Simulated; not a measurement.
# How the conductance of Os/LiF/Al changes with thickness, part 4 of 5

How fast does the current through Os/LiF/Al fall with each added layer? The lower electrode is Os hcp(0001), the upper one Al fcc(111); the barrier is LiF rock salt(111) (F and F faces). In the first transport cell, after relaxation, the nearest pair of electrode and barrier is Os–F at 2.11 Å, along the normal, at the lower face and Al–F at 1.87 Å, along the normal, at the upper one. All share a net of side 2.75 Å, which strains the lower electrode by +0.0 %, the upper one by -3.7 % and the barrier by -4.5 %, against typed lattice constants near PBE's. The first steps treat the bulk electrodes alone.

PBE DFT, plane waves, PAW files (the session's first sound run).

So far, transmission at the Fermi level (a spin, zone mean): step 5 (the open system: T(E)) 2.2e-8; step 6 (24 atoms, atomic planes in the barrier 5, gap between the …) 3.4e-5. Also channels of the lower lead: step 5 1.23.

### 7. Conductance, atomic planes in the barrier 7, gap between the electrodes 11.03 Å

Level of this step: PBE DFT, plane waves, PAW files; ballistic transmission by layer matching between semi-infinite leads.

System of this step: Os/LiF/Al. The cell holds 26 atoms: 11 Os, 4 F, 3 Li and 8 Al. Cell: a = 2.750 Å, b = 2.750 Å, c = 63.681 Å, α = 90.0°, β = 90.0°, γ = 120.0°. Regions: left electrode, 11 atoms (11 Os); barrier, 7 atoms (4 F and 3 Li); right electrode, 8 atoms (8 Al). Vacuum lies along c.

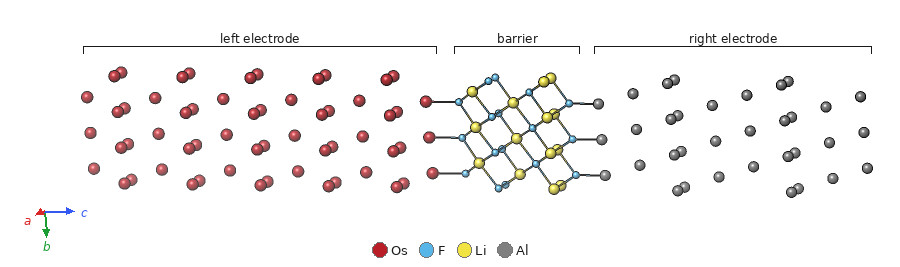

The cell of this step (osmium red, fluorine blue, lithium yellow, aluminium grey). 1×3×1 cells are drawn. Some periodic images of atoms are drawn too.

Barrier layers are added or taken out in the middle, and the relaxed faces stay.

File input.yaml:

```yaml
crystal:
  lattice:
    - [2.75, 0.0, 0.0]
    - [-1.375, 2.3815698604, 0.0]
    - [0.0, 0.0, 63.6810860495]
  atoms:
    - { symbol: Os, position: [0.33333333, 0.66666667, 0.1099227484] }
    - { symbol: Os, position: [0.0, 0.0, 0.1440959639] }
    - { symbol: Os, position: [0.33333333, 0.66666667, 0.1782691793] }
    - { symbol: Os, position: [0.0, 0.0, 0.2124423948] }
    - { symbol: Os, position: [0.33333333, 0.66666667, 0.2466156102] }
    - { symbol: Os, position: [0.0, 0.0, 0.2807888257] }
    - { symbol: Os, position: [0.33333333, 0.66666667, 0.3149620411] }
    - { symbol: Os, position: [0.0, 0.0, 0.3491352566] }
    - { symbol: Os, position: [0.33333333, 0.66666667, 0.383308472] }
    - { symbol: Os, position: [0.0, 0.0, 0.4174816875] }
    - { symbol: Os, position: [0.33333333, 0.66666667, 0.450104818] }
    - { symbol: F, position: [0.33333333, 0.66666667, 0.4832244957] }
    - { symbol: Li, position: [0.66666667, 0.33333333, 0.5002370947] }
    - { symbol: F, position: [0.0, 0.0, 0.5197864772] }
    - { symbol: Li, position: [0.33333333, 0.66666667, 0.5378558865] }
    - { symbol: F, position: [0.66666667, 0.33333333, 0.5572835007] }
    - { symbol: Li, position: [0.0, 0.0, 0.5754474228] }
    - { symbol: F, position: [0.33333333, 0.66666667, 0.5940116002] }
    - { symbol: Al, position: [0.33333333, 0.66666667, 0.6233618702] }
    - { symbol: Al, position: [0.66666667, 0.33333333, 0.6615822673] }
    - { symbol: Al, position: [0.0, 0.0, 0.6996647647] }
    - { symbol: Al, position: [0.33333333, 0.66666667, 0.7377472621] }
    - { symbol: Al, position: [0.66666667, 0.33333333, 0.7758297595] }
    - { symbol: Al, position: [0.0, 0.0, 0.8139122568] }
    - { symbol: Al, position: [0.33333333, 0.66666667, 0.8519947542] }
    - { symbol: Al, position: [0.66666667, 0.33333333, 0.8900772516] }
kpoints:
  mp_grid: { grid: [12, 12, 1] }
scf:
  occupations: { method: fermi_dirac, width: 0.1 }
  max_iter: 150
hamiltonian:
  xc: pbe
output:
  transmission:
    kmesh: [30, 30]
    e_range: [-0.26, 0.27]
    de: 0.0375
    leads: [[4, 6], [22, 23]]
```

Started as:

```console
dft run input.yaml --threads 4 --pin off --max-ram 12288MiB --backend cpu --events-out ev --progress --plain --runs-dir out
```

Numbers of over 12 decimals in the logs are rounded to 6 here.

The log of the run:

```text
[...]
Crystal: 26 atoms, lattice volume = 417.068 Å³
Basis set: ecut = 420 eV, 8151 PW (Γ)
Bands: 145, of which v1, the nominal top of the filled ones, is band 119 counted from 1 (118 counted from 0)
Symmetry: 6 space group operations
[...]
k-points: 19 of 144 (time reversal used)
[...]
SCF iter   1: F=—  HF=-133385.313644 eV  |F-HF|=—  |Δ(HF+E_count)|=         —  Δρ=1.30e-2  dr2=7.58e1  ethr=1.77e-3  ⟨swp⟩=7.8  Hψ=12190  notcnv=0  defer=11
[...]
SCF iter   9: F=-133384.996609 eV  HF=-133384.996609 eV  |F-HF|=9.05e-9  |Δ(HF+E_count)|=   2.14e-8  Δρ=1.31e-6  dr2=1.85e-8  ethr=4.22e-11  ⟨swp⟩=10.3  Hψ=7446  notcnv=0
SCF 1 converged in 9 iterations: F = -133384.996609 eV  dr2 = 1.85e-8
[...]
transmission: 468 of 4641 steps passed
transmission: 931 of 4641 steps passed
[...]
transmission: 4641 of 4641 steps passed
SCF converged after 9 iterations
Free energy (F): -133384.996609 eV
[...]
Internal energy: -133384.646148 eV  (E = F + TS)
E sigma→0 (E₀):  -133384.821378 eV
Entropy (-TS):   -0.350460 eV (-13.479 meV/atom)
Fermi energy:    12.019860 eV
[...]
--- Band table (eV; the first three rows and the last of 19) ---
  k-point 0: bands = [... 115 lower, 10.6250, 10.6854, 10.9459, 10.9459, 11.0782, 11.3923, 11.3923, 11.4863, ... 22 higher]
  k-point 1: bands = [... 115 lower, 10.3833, 10.4866, 10.8320, 10.8474, 10.9169, 11.2445, 11.2505, 11.3066, ... 22 higher]
  k-point 2: bands = [... 115 lower, 10.4158, 10.5976, 10.6693, 10.6997, 10.9329, 11.0420, 11.2909, 11.4748, ... 22 higher]
  k-point 18: bands = [... 115 lower, 10.8466, 11.1246, 11.3763, 11.6312, 11.7631, 12.5032, 12.8983, 12.9009, ... 22 higher]
--- Transmission ---
  basis      : 55 plane waves across, 51 finite elements along
  points     : 91, standing for a mesh of 30 x 30
[...]
filled         : 15.2 meV under the level at which it is neutral
    channels       : 1.221111e0 a spin
[...]
slowest decay  : 0.0741 /Å at (0.2667, 0.0667)
[...]
filled         : 61.6 meV under the level at which it is neutral
    channels       : 1.314444e0 a spin
[...]
slowest decay  : 0.0619 /Å at (0.3667, 0.2667)
  junction   : crystal 0 to crystal 1, 17.49 to 46.46 Å
    transmission   : 9.504249e-7 a spin
[...]
resistance     : 8.2374e2 Ω µm² beyond half of each lead's own
```

Run time: 88 s. Hardware: 4 threads of Arm Neoverse V2, shared host; peak memory 1.9 GiB.

Numbers from this step:

```
free energy                                         : -133384.9966 eV
Fermi energy                                        : 12.02 eV
transmission at the Fermi level (a spin, zone mean) : 9.50e-7
potential step in the upper lead                    : 26.9 meV
junction conductance                                : 1.21e9 S/m²
error estimates by source, in the log's order       : 0.4, 1.7, 20.4, 52.5, 1.2 %
resistance-area product beyond the leads            : 823.7 Ω um²
```

One spin. Transmission, zone mean against energy, zero at the Fermi level:

```
energy (eV)  transmission, zone mean
     -0.260                   1.4e-6
     -0.223                   9.0e-7
     -0.185                   9.6e-7
     -0.147                   9.3e-7
     -0.110                   8.5e-7
     -0.072                   9.1e-7
     -0.035                   1.3e-6
      0.003                   9.5e-7
      0.040                   9.6e-7
      0.077                   1.1e-6
      0.115                   1.1e-6
      0.152                   9.9e-7
      0.190                   1.1e-6
      0.228                   1.0e-6
      0.265                   1.0e-6
```

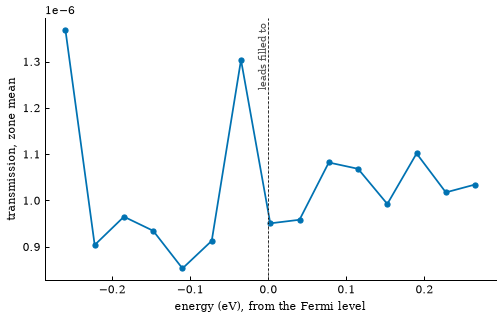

Transmission, zone mean against energy.

One spin. Open channels, zone mean against energy, zero at the Fermi level:

```
energy (eV)  lower lead  upper lead
     -0.260        1.28        1.27
     -0.223        1.26        1.30
     -0.185        1.20        1.29
     -0.147        1.21        1.29
     -0.110        1.21        1.29
     -0.072        1.19        1.29
     -0.035        1.20        1.30
      0.003        1.22        1.31
      0.040        1.19        1.30
      0.077        1.19        1.29
      0.115        1.15        1.29
      0.152        1.18        1.29
      0.190        1.27        1.33
      0.228        1.23        1.35
      0.265        1.19        1.37
```

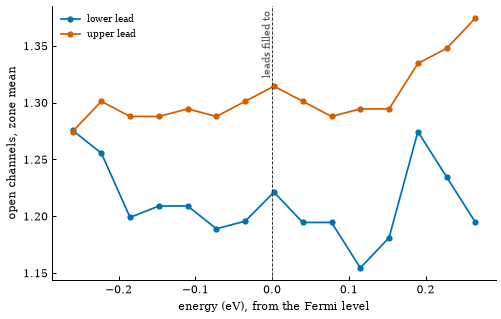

Open channels, zone mean, plotted against energy.

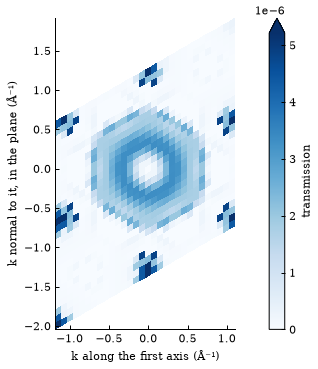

Transmission over k1 and k2. At 0.0025 eV from the Fermi level.

G = 1.2e9 S/m² (1/G = 824 Ω µm²), 0.029 times the step before of this kind. The largest error estimate is 52 %, from the leads' potential steps. In the worse lead the potential repeats within 50 meV, which the program flags as too much for a lead, so G carries that doubt.

### 8. Conductance on a fine mesh, 28 atoms

System of this step: Os/LiF/Al. The cell holds 28 atoms: 11 Os, 5 F, 4 Li and 8 Al. Its edges and angles: a = 2.750 Å, b = 2.750 Å, c = 66.068 Å, α = 90.0°, β = 90.0°, γ = 120.0°. Regions: left electrode, 11 atoms (11 Os); barrier, 9 atoms (5 F and 4 Li); right electrode, 8 atoms (8 Al). Vacuum lies along c.

Barrier layers are added or taken out in the middle, and the relaxed faces stay.

File input.yaml:

```yaml
crystal:
  lattice:
    - [2.75, 0.0, 0.0]
    - [-1.375, 2.3815698604, 0.0]
    - [0.0, 0.0, 66.0677786967]
  atoms:
    - { symbol: Os, position: [0.33333333, 0.66666667, 0.1059517989] }
    - { symbol: Os, position: [0.0, 0.0, 0.1388905099] }
    - { symbol: Os, position: [0.33333333, 0.66666667, 0.171829221] }
    - { symbol: Os, position: [0.0, 0.0, 0.2047679321] }
    - { symbol: Os, position: [0.33333333, 0.66666667, 0.2377066432] }
    - { symbol: Os, position: [0.0, 0.0, 0.2706453542] }
    - { symbol: Os, position: [0.33333333, 0.66666667, 0.3035840653] }
    - { symbol: Os, position: [0.0, 0.0, 0.3365227764] }
    - { symbol: Os, position: [0.33333333, 0.66666667, 0.3694614874] }
    - { symbol: Os, position: [0.0, 0.0, 0.4024001985] }
    - { symbol: Os, position: [0.33333333, 0.66666667, 0.4338448214] }
    - { symbol: F, position: [0.33333333, 0.66666667, 0.4657680536] }
    - { symbol: Li, position: [0.66666667, 0.33333333, 0.482166074] }
    - { symbol: F, position: [0.0, 0.0, 0.5010092368] }
    - { symbol: Li, position: [0.33333333, 0.66666667, 0.5184258903] }
    - { symbol: F, position: [0.66666667, 0.33333333, 0.5371269149] }
    - { symbol: Li, position: [0.0, 0.0, 0.5545508016] }
    - { symbol: F, position: [0.33333333, 0.66666667, 0.573276595] }
    - { symbol: Li, position: [0.66666667, 0.33333333, 0.590784347] }
    - { symbol: F, position: [0.0, 0.0, 0.6086778951] }
    - { symbol: Al, position: [0.0, 0.0, 0.6369678892] }
    - { symbol: Al, position: [0.33333333, 0.66666667, 0.6738075779] }
    - { symbol: Al, position: [0.66666667, 0.33333333, 0.7105143484] }
    - { symbol: Al, position: [0.0, 0.0, 0.747221119] }
    - { symbol: Al, position: [0.33333333, 0.66666667, 0.7839278895] }
    - { symbol: Al, position: [0.66666667, 0.33333333, 0.8206346601] }
    - { symbol: Al, position: [0.0, 0.0, 0.8573414306] }
    - { symbol: Al, position: [0.33333333, 0.66666667, 0.8940482011] }
kpoints:
  mp_grid: { grid: [12, 12, 1] }
scf:
  occupations: { method: fermi_dirac, width: 0.1 }
  max_iter: 150
hamiltonian:
  xc: pbe
output:
  transmission:
    kmesh: [30, 30]
    e_range: [-0.26, 0.27]
    de: 0.0375
    leads: [[4, 6], [24, 25]]
```

The log of the run:

```text
[...]
Crystal: 28 atoms, lattice volume = 432.699 Å³
Basis set: ecut = 420 eV, 8459 PW (Γ)
Bands: 152, of which v1, the nominal top of the filled ones, is band 124 counted from 1 (123 counted from 0)
Symmetry: 6 space group operations
[...]
k-points: 19 of 144 (time reversal used)
[...]
channels       : 1.221111e0 a spin
[...]
slowest decay  : 0.0740 /Å at (0.2667, 0.0667)
[...]
filled         : 61.5 meV under the level at which it is neutral
    channels       : 1.314444e0 a spin
[...]
slowest decay  : 0.0618 /Å at (0.3667, 0.2667)
  junction   : crystal 0 to crystal 1, 17.49 to 48.85 Å
    transmission   : 2.724900e-8 a spin
[...]
resistance     : 2.8460e4 Ω µm² beyond half of each lead's own
[key lines of the parts left out:]
SCF converged after 9 iterations
Free energy (F): -134401.127276 eV
Fermi energy:    11.794756 eV
```

The job ended after 96 s (4 threads; peak memory 2 GiB).

G = 3.5e7 S/m² (1/G = 28460 Ω µm²), 0.029 times the step before of this kind. The largest error estimate is 53 %, from the leads' potential steps. In the worse lead the potential repeats within 50 meV, which the program flags as too much for a lead, so G carries that doubt.

### 9. Conductance, atomic planes in the barrier 11, gap between the electrodes 15.81 Å

System of this step: Os/LiF/Al. The cell holds 30 atoms: 11 Os, 6 F, 5 Li and 8 Al. Its edges and angles: a = 2.750 Å, b = 2.750 Å, c = 68.454 Å, α = 90.0°, β = 90.0°, γ = 120.0°. Regions: left electrode, 11 atoms (11 Os); barrier, 11 atoms (6 F and 5 Li); right electrode, 8 atoms (8 Al). Vacuum lies along c.

Barrier layers are added or taken out in the middle, and the relaxed faces stay.

File input.yaml:

```yaml
crystal:
  lattice:
    - [2.75, 0.0, 0.0]
    - [-1.375, 2.3815698604, 0.0]
    - [0.0, 0.0, 68.4544713438]
  atoms:
    - { symbol: Os, position: [0.33333333, 0.66666667, 0.1022577468] }
    - { symbol: Os, position: [0.0, 0.0, 0.1340480365] }
    - { symbol: Os, position: [0.33333333, 0.66666667, 0.1658383262] }
    - { symbol: Os, position: [0.0, 0.0, 0.1976286159] }
    - { symbol: Os, position: [0.33333333, 0.66666667, 0.2294189055] }
    - { symbol: Os, position: [0.0, 0.0, 0.2612091952] }
    - { symbol: Os, position: [0.33333333, 0.66666667, 0.2929994849] }
    - { symbol: Os, position: [0.0, 0.0, 0.3247897746] }
    - { symbol: Os, position: [0.33333333, 0.66666667, 0.3565800642] }
    - { symbol: Os, position: [0.0, 0.0, 0.3883703539] }
    - { symbol: Os, position: [0.33333333, 0.66666667, 0.4187186474] }
    - { symbol: F, position: [0.33333333, 0.66666667, 0.4495288633] }
    - { symbol: Li, position: [0.66666667, 0.33333333, 0.4653551601] }
    - { symbol: F, position: [0.0, 0.0, 0.4835413484] }
    - { symbol: Li, position: [0.33333333, 0.66666667, 0.5003507633] }
    - { symbol: F, position: [0.66666667, 0.33333333, 0.5183997692] }
    - { symbol: Li, position: [0.0, 0.0, 0.5352161651] }
    - { symbol: F, position: [0.33333333, 0.66666667, 0.5532651709] }
    - { symbol: Li, position: [0.66666667, 0.33333333, 0.5700815669] }
    - { symbol: F, position: [0.0, 0.0, 0.5881544779] }
    - { symbol: Li, position: [0.33333333, 0.66666667, 0.6050518152] }
    - { symbol: F, position: [0.66666667, 0.33333333, 0.6223214975] }
    - { symbol: Al, position: [0.66666667, 0.33333333, 0.6496251496] }
    - { symbol: Al, position: [0.0, 0.0, 0.6851804078] }
    - { symbol: Al, position: [0.33333333, 0.66666667, 0.720607382] }
    - { symbol: Al, position: [0.66666667, 0.33333333, 0.7560343562] }
    - { symbol: Al, position: [0.0, 0.0, 0.7914613305] }
    - { symbol: Al, position: [0.33333333, 0.66666667, 0.8268883047] }
    - { symbol: Al, position: [0.66666667, 0.33333333, 0.8623152789] }
    - { symbol: Al, position: [0.0, 0.0, 0.8977422532] }
kpoints:
  mp_grid: { grid: [12, 12, 1] }
scf:
  occupations: { method: fermi_dirac, width: 0.1 }
  max_iter: 150
hamiltonian:
  xc: pbe
output:
  transmission:
    kmesh: [30, 30]
    e_range: [-0.26, 0.27]
    de: 0.0375
    leads: [[4, 6], [26, 27]]
```

The log of the run:

```text
[...]
Crystal: 30 atoms, lattice volume = 448.330 Å³
Basis set: ecut = 420 eV, 8767 PW (Γ)
Bands: 159, of which v1, the nominal top of the filled ones, is band 129 counted from 1 (128 counted from 0)
Symmetry: 6 space group operations
[...]
k-points: 19 of 144 (time reversal used)
[...]
channels       : 1.221111e0 a spin
[...]
slowest decay  : 0.0740 /Å at (0.2667, 0.0667)
[...]
filled         : 61.5 meV under the level at which it is neutral
    channels       : 1.314444e0 a spin
[...]
slowest decay  : 0.0618 /Å at (0.3667, 0.2667)
  junction   : crystal 0 to crystal 1, 17.49 to 51.24 Å
    transmission   : 8.274734e-10 a spin
[...]
resistance     : 9.2650e5 Ω µm² beyond half of each lead's own
[key lines of the parts left out:]
SCF converged after 9 iterations
Free energy (F): -135417.258404 eV
Fermi energy:    11.585339 eV
```

Run time: 100 s. Hardware: 4 threads; peak memory 2.2 GiB.

One spin. Table of transmission, zone mean by energy, zero at the Fermi level:

```
energy (eV)  transmission, zone mean
     -0.260                   1.1e-9
     -0.223                  8.5e-10
     -0.185                  9.1e-10
     -0.147                  8.7e-10
     -0.110                  7.9e-10
     -0.072                  8.3e-10
     -0.035                   1.2e-9
      0.003                  8.3e-10
      0.040                  8.1e-10
      0.077                  9.3e-10
      0.115                  9.4e-10
      0.152                  8.7e-10
      0.190                  9.8e-10
      0.228                  8.6e-10
      0.265                  8.6e-10
```

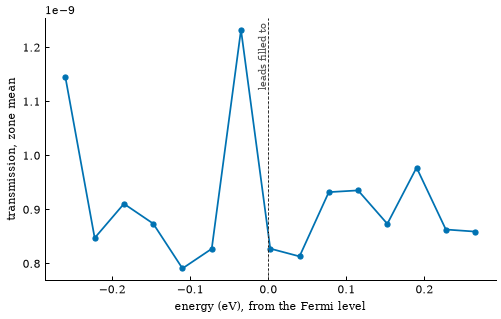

Transmission, zone mean against energy.

G = 1.1e6 S/m² (1/G = 9.3e5 Ω µm²), 0.031 times the step before of this kind. The largest error estimate is 55 %, from the leads' potential steps. In the worse lead the potential repeats within 50 meV, which the program flags as too much for a lead, so G carries that doubt.

### 10. Conductance on a fine mesh, atomic planes in the barrier 13, gap between the electrodes 18.19 Å

System of this step: Os/LiF/Al. The cell holds 32 atoms: 11 Os, 7 F, 6 Li and 8 Al. Cell: a = 2.750 Å, b = 2.750 Å, c = 70.841 Å, α = 90.0°, β = 90.0°, γ = 120.0°. Regions: left electrode, 11 atoms (11 Os); barrier, 13 atoms (7 F and 6 Li); right electrode, 8 atoms (8 Al). Vacuum lies along c.

Barrier layers are added or taken out in the middle, and the relaxed faces stay.

File input.yaml:

```yaml
crystal:
  lattice:
    - [2.75, 0.0, 0.0]
    - [-1.375, 2.3815698604, 0.0]
    - [0.0, 0.0, 70.841163991]
  atoms:
    - { symbol: Os, position: [0.33333333, 0.66666667, 0.0988126056] }
    - { symbol: Os, position: [0.0, 0.0, 0.1295318563] }
    - { symbol: Os, position: [0.33333333, 0.66666667, 0.160251107] }
    - { symbol: Os, position: [0.0, 0.0, 0.1909703576] }
    - { symbol: Os, position: [0.33333333, 0.66666667, 0.2216896083] }
    - { symbol: Os, position: [0.0, 0.0, 0.2524088589] }
    - { symbol: Os, position: [0.33333333, 0.66666667, 0.2831281096] }
    - { symbol: Os, position: [0.0, 0.0, 0.3138473602] }
    - { symbol: Os, position: [0.33333333, 0.66666667, 0.3445666109] }
    - { symbol: Os, position: [0.0, 0.0, 0.3752858616] }
    - { symbol: Os, position: [0.33333333, 0.66666667, 0.404611698] }
    - { symbol: F, position: [0.33333333, 0.66666667, 0.4343838943] }
    - { symbol: Li, position: [0.66666667, 0.33333333, 0.4496769912] }
    - { symbol: F, position: [0.0, 0.0, 0.467250473] }
    - { symbol: Li, position: [0.33333333, 0.66666667, 0.4834935659] }
    - { symbol: F, position: [0.66666667, 0.33333333, 0.500934487] }
    - { symbol: Li, position: [0.0, 0.0, 0.5171843258] }
    - { symbol: F, position: [0.33333333, 0.66666667, 0.5346252469] }
    - { symbol: Li, position: [0.66666667, 0.33333333, 0.5508750857] }
    - { symbol: F, position: [0.0, 0.0, 0.5683160068] }
    - { symbol: Li, position: [0.33333333, 0.66666667, 0.5845658456] }
    - { symbol: F, position: [0.66666667, 0.33333333, 0.6020298665] }
    - { symbol: Li, position: [0.0, 0.0, 0.6183579197] }
    - { symbol: F, position: [0.33333333, 0.66666667, 0.6350457733] }
    - { symbol: Al, position: [0.33333333, 0.66666667, 0.6614295446] }
    - { symbol: Al, position: [0.66666667, 0.33333333, 0.6957869191] }
    - { symbol: Al, position: [0.0, 0.0, 0.7300203316] }
    - { symbol: Al, position: [0.33333333, 0.66666667, 0.7642537442] }
    - { symbol: Al, position: [0.66666667, 0.33333333, 0.7984871567] }
    - { symbol: Al, position: [0.0, 0.0, 0.8327205693] }
    - { symbol: Al, position: [0.33333333, 0.66666667, 0.8669539818] }
    - { symbol: Al, position: [0.66666667, 0.33333333, 0.9011873944] }
kpoints:
  mp_grid: { grid: [12, 12, 1] }
scf:
  occupations: { method: fermi_dirac, width: 0.1 }
  max_iter: 150
hamiltonian:
  xc: pbe
output:
  transmission:
    kmesh: [30, 30]
    e_range: [-0.26, 0.27]
    de: 0.0375
    leads: [[4, 6], [28, 29]]
```

The log of the run:

```text
[...]
Crystal: 32 atoms, lattice volume = 463.961 Å³
Basis set: ecut = 420 eV, 9087 PW (Γ)
Bands: 166, of which v1, the nominal top of the filled ones, is band 134 counted from 1 (133 counted from 0)
Symmetry: 6 space group operations
[...]
k-points: 19 of 144 (time reversal used)
[...]
channels       : 1.221111e0 a spin
[...]
slowest decay  : 0.0740 /Å at (0.2667, 0.0667)
[...]
filled         : 61.4 meV under the level at which it is neutral
    channels       : 1.314444e0 a spin
[...]
slowest decay  : 0.0618 /Å at (0.3667, 0.2667)
  junction   : crystal 0 to crystal 1, 17.49 to 53.62 Å
    transmission   : 2.594854e-11 a spin
[...]
resistance     : 2.9277e7 Ω µm² beyond half of each lead's own
[key lines of the parts left out:]
SCF converged after 8 iterations
Free energy (F): -136433.389570 eV
Fermi energy:    11.389945 eV
```

It took 1.7 min on 4 threads; peak memory 2.3 GiB; 6.2 min of CPU time.

G = 34157 S/m² (1/G = 2.9e7 Ω µm²), 0.032 times the step before of this kind. The largest error estimate is 57 %, from the leads' potential steps. In the worse lead the potential repeats within 50 meV, which the program flags as too much for a lead, so G carries that doubt.

[end of part 4 of 5]

[Logs are printed without paths, hosts, clocks, repeated set-up lines and the standing remarks that a program may print on its own settings, such as how far it seeks lower states.]

[Hosts, paths, dates, database ids (printed as entryN), source tags and the programs' standing remarks are cut or masked in the printed files.]
